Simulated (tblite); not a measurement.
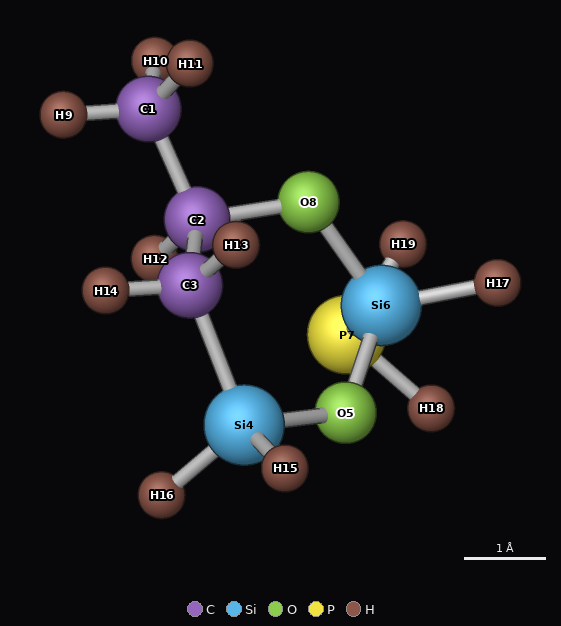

Figure 1. The input geometry (ball-and-stick view, seen at a tilt; atoms are numbered from 1 in the order of the input).

# Geometry relaxation, with input and output: C₃H₁₁O₂PSi₂ (part 1 of 4)

The run: geometry relaxation of C₃H₁₁O₂PSi₂. Method and program: GFN2-xTB geometry optimisation, gas phase (tblite 0.8.0).

It belongs to a series of runs on one base structure; here: ring closed by a new Si-C bond.

**Input**
```
{"job": {"kind": "relax", "xc": "GFN2-xTB", "basis": "xTB"}, "charge": 0, "multiplicity": 1}
C     -2.275500     0.935200     0.318500
C     -0.933700     0.372600    -0.105100
C     -1.102800    -1.051800    -0.678900
Si     0.536300    -1.748700    -1.283900
O      1.697500    -1.135000    -0.236300
Si     1.513500     0.013300     0.949200
P      2.582500     1.850500     0.347400
O     -0.104900     0.352200     1.090200
H     -2.960500     1.002600    -0.533000
H     -2.165500     1.937700     0.752200
H     -2.753100     0.317300     1.092400
H     -0.499800     1.049000    -0.838000
H     -1.508300    -1.719500     0.100400
H     -1.818100    -1.037400    -1.518400
H      0.531300    -3.229500    -1.220800
H      0.813800    -1.287200    -2.642100
H      2.050500    -0.486400     2.240000
H      3.892200     1.357800     0.557900
H      2.494900     2.516500     1.600800
```

The first line tells a small driver script what to run in tblite; the rest is the geometry in Å.

Machine: 1 CPU thread, shared host.

Launched with:
```bash
OMP_NUM_THREADS=1 python <driver script> task.json out
```

**Log**
```
step      E/eV     max force
  0    -715.39634    1.211
  1    -715.49863    0.686
  2    -715.54887    0.517
  3    -715.56962    0.457
  4    -715.60214    0.399
  5    -715.62165    0.368
  6    -715.64254    0.307
  7    -715.65643    0.359
  8    -715.66759    0.305
  9    -715.67370    0.168
 10    -715.67919    0.182
 11    -715.68547    0.226
 12    -715.69101    0.201
 13    -715.69396    0.117
 14    -715.69544    0.094
 15    -715.69692    0.121
 16    -715.69880    0.157
 17    -715.70052    0.128
 18    -715.70158    0.064
 19    -715.70223    0.052
 20    -715.70282    0.068
 21    -715.70340    0.070
 22    -715.70381    0.044
 23    -715.70403    0.035
 24    -715.70418    0.039
 25    -715.70433    0.046
 26    -715.70447    0.040
 27    -715.70461    0.027
 28    -715.70475    0.028
 29    -715.70489    0.029
 30    -715.70500    0.022
 31    -715.70509    0.021
 32    -715.70518    0.022
 33    -715.70530    0.030
 34    -715.70544    0.032
 35    -715.70560    0.029
 36    -715.70575    0.030
 37    -715.70592    0.027
 38    -715.70609    0.030
 39    -715.70625    0.029
 40    -715.70641    0.027
 41    -715.70661    0.032
 42    -715.70687    0.040
 43    -715.70714    0.042
 44    -715.70734    0.031
 45    -715.70748    0.031
 46    -715.70763    0.031
 47    -715.70784    0.037
 48    -715.70808    0.040
 49    -715.70830    0.039
 50    -715.70844    0.031
 51    -715.70856    0.024
 52    -715.70867    0.026
 53    -715.70876    0.023
 54    -715.70884    0.024
 55    -715.70892    0.027
 56    -715.70903    0.023
 57    -715.70915    0.028
 58    -715.70925    0.023
 59    -715.70933    0.022
 60    -715.70939    0.017
 61    -715.70945    0.016
 62    -715.70951    0.017
 63    -715.70957    0.019
 64    -715.70965    0.027
 65    -715.70973    0.030
 66    -715.70982    0.026
 67    -715.70990    0.019
 68    -715.70998    0.022
 69    -715.71006    0.023
 70    -715.71013    0.028
 71    -715.71023    0.028
 72    -715.71035    0.024
 73    -715.71045    0.022
 74    -715.71054    0.021
 75    -715.71062    0.021
 76    -715.71071    0.018
 77    -715.71083    0.021
 78    -715.71097    0.024
 79    -715.71109    0.024
 80    -715.71118    0.026
 81    -715.71127    0.025
 82    -715.71139    0.034
 83    -715.71157    0.034
 84    -715.71178    0.032
 85    -715.71198    0.029
 86    -715.71217    0.030
 87    -715.71219    0.059
 88    -715.71238    0.037
 89    -715.71249    0.019
 90    -715.71256    0.018
 91    -715.71276    0.031
 92    -715.71287    0.027
 93    -715.71306    0.027
 94    -715.71315    0.027
 95    -715.71324    0.023
 96    -715.71330    0.021
 97    -715.71341    0.016
 98    -715.71348    0.017
 99    -715.71360    0.016
100    -715.71367    0.014
101    -715.71372    0.014
102    -715.71377    0.017
103    -715.71384    0.018
104    -715.71393    0.023
105    -715.71400    0.018
106    -715.71406    0.021
107    -715.71413    0.018
108    -715.71426    0.026
109    -715.71439    0.027
110    -715.71456    0.024
111    -715.71468    0.022
112    -715.71477    0.021
113    -715.71489    0.034
114    -715.71509    0.046
115    -715.71529    0.053
116    -715.71557    0.047
117    -715.71585    0.030
118    -715.71603    0.035
119    -715.71619    0.040
120    -715.71643    0.033
121    -715.71663    0.027
122    -715.71677    0.023
123    -715.71688    0.025
124    -715.71699    0.028
125    -715.71710    0.025
126    -715.71721    0.024
127    -715.71732    0.028
128    -715.71742    0.026
129    -715.71754    0.024
130    -715.71764    0.022
131    -715.71776    0.023
132    -715.71788    0.024
133    -715.71800    0.025
134    -715.71810    0.020
135    -715.71816    0.019
136    -715.71820    0.017
137    -715.71824    0.011
138    -715.71826    0.010
139    -715.71829    0.013
140    -715.71832    0.015
141    -715.71836    0.016
142    -715.71840    0.016
143    -715.71844    0.014
144    -715.71847    0.013
145    -715.71852    0.013
146    -715.71858    0.017
147    -715.71866    0.019
148    -715.71875    0.022
149    -715.71885    0.021
150    -715.71896    0.021
151    -715.71909    0.030
152    -715.71924    0.030
153    -715.71939    0.037
154    -715.71952    0.022
155    -715.71967    0.022
156    -715.71980    0.026
157    -715.71998    0.025
158    -715.72012    0.032
159    -715.72023    0.025
160    -715.72030    0.023
161    -715.72036    0.018
162    -715.72041    0.019
163    -715.72045    0.016
164    -715.72048    0.014
165    -715.72053    0.009
```

**Trajectory as extended XYZ (Å, eV, eV/Å), 43 of the 166 frames kept, from step=0 to step=165**
```
19
Properties=species:S:1:pos:R:3:forces:R:3 step=0 energy=-715.39634
C    -2.2755    0.9352    0.3185   -0.6980   0.3620   0.4110
C    -0.9337    0.3726   -0.1051   -0.2260  -0.6550   0.9790
C    -1.1028   -1.0518   -0.6789   -0.2380   0.1270   0.0280
Si    0.5363   -1.7487   -1.2839    1.0170  -0.1160   0.5420
O     1.6975   -1.1350   -0.2363   -0.8340   0.0160  -0.2650
Si    1.5135    0.0133    0.9492   -0.5820  -0.5210   0.2500
P     2.5825    1.8505    0.3474    0.6130   0.6180   0.0470
O    -0.1049    0.3522    1.0902    0.6350  -0.2940  -0.9880
H    -2.9605    1.0026   -0.5330    0.2190  -0.0330   0.1280
H    -2.1655    1.9377    0.7522    0.0900  -0.2340  -0.1900
H    -2.7531    0.3173    1.0924    0.2750   0.0390  -0.2950
H    -0.4998    1.0490   -0.8380    0.2840  -0.0080  -0.1770
H    -1.5083   -1.7195    0.1004   -0.0060   0.4440  -0.2130
H    -1.8181   -1.0374   -1.5184    0.1290   0.1450   0.4830
H     0.5313   -3.2295   -1.2208    0.1660   0.4000   0.1550
H     0.8138   -1.2872   -2.6421    0.1780   0.1250   0.0600
H     2.0505   -0.4864    2.2400   -0.5410  -0.1400  -0.4810
H     3.8922    1.3578    0.5579   -0.5700   0.2010   0.0430
H     2.4949    2.5165    1.6008    0.0900  -0.4770  -0.5160
19
Properties=species:S:1:pos:R:3:forces:R:3 step=4 energy=-715.60214
C    -2.2922    0.9431    0.3382    0.1010  -0.0730  -0.0120
C    -0.9489    0.3552   -0.0843    0.1320  -0.0100  -0.0320
C    -1.0930   -1.0463   -0.6742   -0.1510  -0.0620   0.0120
Si    0.5702   -1.7466   -1.2681   -0.1970   0.1290  -0.0140
O     1.6627   -1.1255   -0.2337    0.2870  -0.1520  -0.1220
Si    1.5053    0.0061    0.9376    0.0850   0.3520  -0.1680
P     2.5998    1.8778    0.3258   -0.1740  -0.1060  -0.2440
O    -0.0774    0.3288    1.0373   -0.1330   0.0780   0.2970
H    -2.9468    1.0009   -0.5282    0.0010   0.0050   0.0300
H    -2.1567    1.9409    0.7468    0.0160  -0.0260   0.0350
H    -2.7488    0.3071    1.0904   -0.0330   0.0100   0.0570
H    -0.4950    1.0192   -0.8287   -0.0030   0.0610  -0.1670
H    -1.5185   -1.6897    0.0947   -0.0270  -0.0300   0.1060
H    -1.8169   -1.0167   -1.4838   -0.0720   0.0780  -0.0680
H     0.5570   -3.2001   -1.1959    0.1710  -0.0630   0.1710
H     0.8383   -1.2738   -2.6229    0.1760   0.1190   0.0200
H     1.9865   -0.5176    2.2015   -0.2680  -0.2420   0.0030
H     3.8575    1.3727    0.5712    0.0940  -0.0200   0.0420
H     2.5072    2.4738    1.5689   -0.0040  -0.0520   0.0550
19
Properties=species:S:1:pos:R:3:forces:R:3 step=8 energy=-715.66759
C    -2.2824    0.9364    0.3474   -0.0120   0.0420  -0.0220
C    -0.9398    0.3517   -0.0789   -0.0480   0.0650   0.0040
C    -1.1076   -1.0485   -0.6662    0.0120   0.0310   0.0180
Si    0.5627   -1.7301   -1.2615    0.0890  -0.0560   0.0120
O     1.6893   -1.1297   -0.2450   -0.0130   0.1200  -0.0770
Si    1.5112    0.0347    0.8996   -0.0930  -0.2840   0.0600
P     2.5941    1.8843    0.2762    0.1170  -0.0250   0.1460
O    -0.0789    0.3276    1.0477    0.0240   0.0770  -0.0970
H    -2.9371    1.0000   -0.5184   -0.0250  -0.0040   0.0100
H    -2.1465    1.9364    0.7522    0.0130  -0.0430   0.0660
H    -2.7499    0.3032    1.0998    0.0740   0.0580  -0.0140
H    -0.4949    1.0044   -0.8461   -0.0170   0.0340   0.0400
H    -1.5342   -1.6793    0.1133   -0.0170  -0.0690   0.0020
H    -1.8338   -0.9878   -1.4741   -0.0270  -0.0390  -0.0150
H     0.6105   -3.1843   -1.1430    0.0760   0.0310   0.0740
H     0.8898   -1.2396   -2.6015    0.0250   0.0530   0.0640
H     1.8826   -0.5832    2.1641   -0.0920  -0.0250  -0.0370
H     3.8453    1.3799    0.5803    0.0510  -0.0490  -0.1660
H     2.5097    2.4332    1.5467   -0.1380   0.0830  -0.0670
19
Properties=species:S:1:pos:R:3:forces:R:3 step=12 energy=-715.69101
C    -2.2812    0.9421    0.3471   -0.0230   0.0050   0.0370
C    -0.9433    0.3589   -0.0820   -0.0020  -0.0490  -0.0630
C    -1.1121   -1.0483   -0.6618    0.0450  -0.0300  -0.0390
Si    0.5669   -1.7302   -1.2590   -0.0610   0.0320  -0.0140
O     1.7045   -1.1118   -0.2718    0.0000   0.0250  -0.0200
Si    1.5011    0.0114    0.8947    0.0840   0.1770   0.0460
P     2.6017    1.8664    0.2803   -0.1160  -0.1400  -0.0540
O    -0.0789    0.3454    1.0370    0.0020  -0.0210  -0.0360
H    -2.9415    1.0012   -0.5132   -0.0400   0.0570   0.0130
H    -2.1399    1.9312    0.7696    0.0030   0.0830  -0.0090
H    -2.7362    0.3110    1.1040   -0.0190  -0.0620   0.0430
H    -0.4991    1.0106   -0.8486   -0.0260   0.0170  -0.0360
H    -1.5405   -1.6871    0.1167    0.0470   0.0630  -0.0670
H    -1.8420   -0.9876   -1.4710    0.0570  -0.0560   0.0490
H     0.6495   -3.1768   -1.1048    0.0270  -0.0160   0.0280
H     0.9149   -1.2143   -2.5810   -0.0300  -0.0020  -0.0220
H     1.8245   -0.6221    2.1544   -0.0080  -0.0980   0.1120
H     3.8608    1.3690    0.5497    0.0460  -0.0180   0.0100
H     2.4810    2.4403    1.5321    0.0140   0.0320   0.0250
19
Properties=species:S:1:pos:R:3:forces:R:3 step=16 energy=-715.69880
C    -2.2834    0.9443    0.3525    0.0220  -0.0040  -0.0130
C    -0.9452    0.3592   -0.0897   -0.0120   0.0500   0.0090
C    -1.1070   -1.0486   -0.6660   -0.0040   0.0330  -0.0010
Si    0.5688   -1.7272   -1.2585    0.0860   0.0030  -0.0010
O     1.7065   -1.0960   -0.2793    0.0050   0.0320   0.0340
Si    1.5051    0.0132    0.9062   -0.0680  -0.1340   0.0440
P     2.5956    1.8476    0.2771    0.0690   0.0730   0.0130
O    -0.0770    0.3474    1.0275   -0.0180   0.0110   0.0050
H    -2.9494    1.0123   -0.5049   -0.0120   0.0130   0.0510
H    -2.1377    1.9379    0.7715    0.0010  -0.0500  -0.0040
H    -2.7338    0.3060    1.1101    0.0170   0.0330  -0.0180
H    -0.5066    1.0149   -0.8576   -0.0310  -0.0080  -0.0120
H    -1.5344   -1.6825    0.1112    0.0200  -0.0240   0.0490
H    -1.8385   -0.9983   -1.4691   -0.0150  -0.0190  -0.0730
H     0.6659   -3.1742   -1.0885    0.0060   0.0370   0.0030
H     0.9153   -1.2078   -2.5803   -0.0370  -0.0270  -0.0220
H     1.8033   -0.6488    2.1655   -0.0220  -0.0180  -0.0050
H     3.8669    1.3642    0.5409   -0.0490   0.0130   0.0110
H     2.4759    2.4455    1.5239    0.0420  -0.0130  -0.0680
19
Properties=species:S:1:pos:R:3:forces:R:3 step=20 energy=-715.70282
C    -2.2828    0.9455    0.3547   -0.0210   0.0090  -0.0040
C    -0.9481    0.3634   -0.0953   -0.0110  -0.0290  -0.0130
C    -1.1046   -1.0468   -0.6700    0.0090  -0.0200  -0.0020
Si    0.5789   -1.7220   -1.2580   -0.0260   0.0230   0.0060
O     1.7122   -1.0834   -0.2809    0.0180  -0.0330   0.0020
Si    1.4989    0.0039    0.9196   -0.0050   0.0640  -0.0210
P     2.5963    1.8396    0.2737   -0.0370  -0.0470  -0.0070
O    -0.0808    0.3515    1.0234   -0.0220   0.0100  -0.0040
H    -2.9586    1.0219   -0.4921   -0.0240  -0.0140  -0.0240
H    -2.1347    1.9364    0.7745    0.0230   0.0080   0.0350
H    -2.7292    0.3073    1.1128    0.0080   0.0000   0.0150
H    -0.5162    1.0183   -0.8670    0.0100   0.0070   0.0110
H    -1.5249   -1.6811    0.1135    0.0200   0.0090  -0.0120
H    -1.8358   -1.0089   -1.4776    0.0320   0.0000   0.0170
H     0.6798   -3.1663   -1.0757    0.0060   0.0160  -0.0060
H     0.9100   -1.2080   -2.5850   -0.0090  -0.0230  -0.0200
H     1.7829   -0.6733    2.1741   -0.0180   0.0010  -0.0130
H     3.8659    1.3620    0.5382    0.0120  -0.0130   0.0230
H     2.4810    2.4492    1.5098    0.0340   0.0340   0.0160
19
Properties=species:S:1:pos:R:3:forces:R:3 step=24 energy=-715.70418
C    -2.2855    0.9468    0.3543    0.0000  -0.0080   0.0070
C    -0.9516    0.3631   -0.0985    0.0010   0.0200   0.0060
C    -1.1019   -1.0474   -0.6711    0.0040   0.0130   0.0060
Si    0.5816   -1.7173   -1.2576    0.0110  -0.0110  -0.0080
O     1.7156   -1.0837   -0.2782   -0.0150   0.0100   0.0050
Si    1.4939    0.0059    0.9214   -0.0020  -0.0100  -0.0040
P     2.5944    1.8339    0.2733    0.0280   0.0230   0.0150
O    -0.0858    0.3541    1.0215    0.0040  -0.0010   0.0020
H    -2.9655    1.0227   -0.4902    0.0010   0.0050   0.0130
H    -2.1300    1.9351    0.7802   -0.0030  -0.0090  -0.0120
H    -2.7266    0.3083    1.1154   -0.0080  -0.0080   0.0040
H    -0.5184    1.0197   -0.8678    0.0000   0.0040  -0.0050
H    -1.5184   -1.6807    0.1138   -0.0040  -0.0130  -0.0020
H    -1.8301   -1.0128   -1.4800   -0.0050  -0.0060   0.0000
H     0.6841   -3.1603   -1.0743    0.0050  -0.0090  -0.0040
H     0.9048   -1.2140   -2.5909    0.0030  -0.0040  -0.0030
H     1.7740   -0.6788    2.1734   -0.0200   0.0130  -0.0140
H     3.8650    1.3589    0.5422   -0.0030  -0.0250  -0.0010
H     2.4906    2.4559    1.5057    0.0040   0.0160  -0.0050
19
Properties=species:S:1:pos:R:3:forces:R:3 step=28 energy=-715.70475
C    -2.2871    0.9455    0.3562    0.0050   0.0010  -0.0010
C    -0.9526    0.3654   -0.0989   -0.0020  -0.0270  -0.0050
C    -1.1000   -1.0461   -0.6707   -0.0030  -0.0200  -0.0140
Si    0.5835   -1.7174   -1.2589   -0.0110  -0.0020   0.0000
O     1.7145   -1.0819   -0.2777    0.0040   0.0070  -0.0170
Si    1.4917    0.0084    0.9199    0.0040   0.0240  -0.0020
P     2.5992    1.8348    0.2753    0.0030   0.0010  -0.0170
O    -0.0875    0.3563    1.0210   -0.0020   0.0160  -0.0060
H    -2.9690    1.0241   -0.4863   -0.0010  -0.0050   0.0050
H    -2.1286    1.9332    0.7810   -0.0150   0.0070   0.0090
H    -2.7271    0.3064    1.1181    0.0050   0.0010  -0.0080
H    -0.5196    1.0220   -0.8693   -0.0170  -0.0030   0.0130
H    -1.5159   -1.6828    0.1127    0.0070   0.0120   0.0000
H    -1.8284   -1.0156   -1.4796   -0.0050   0.0080  -0.0010
H     0.6889   -3.1602   -1.0738    0.0020  -0.0050  -0.0060
H     0.9046   -1.2171   -2.5941    0.0060  -0.0020   0.0050
H     1.7624   -0.6795    2.1701    0.0020   0.0010   0.0230
H     3.8652    1.3494    0.5440    0.0080  -0.0140   0.0130
H     2.4962    2.4643    1.5036    0.0120   0.0000   0.0080
```

Run time: the GFN2-xTB geometry optimisation behind this (19 atoms in its input) took 4.7 s (wall time) on one thread of Intel Xeon at 2.5 GHz, with a peak memory of 0.18 GiB. The machine was shared with other jobs, which can slow a run.
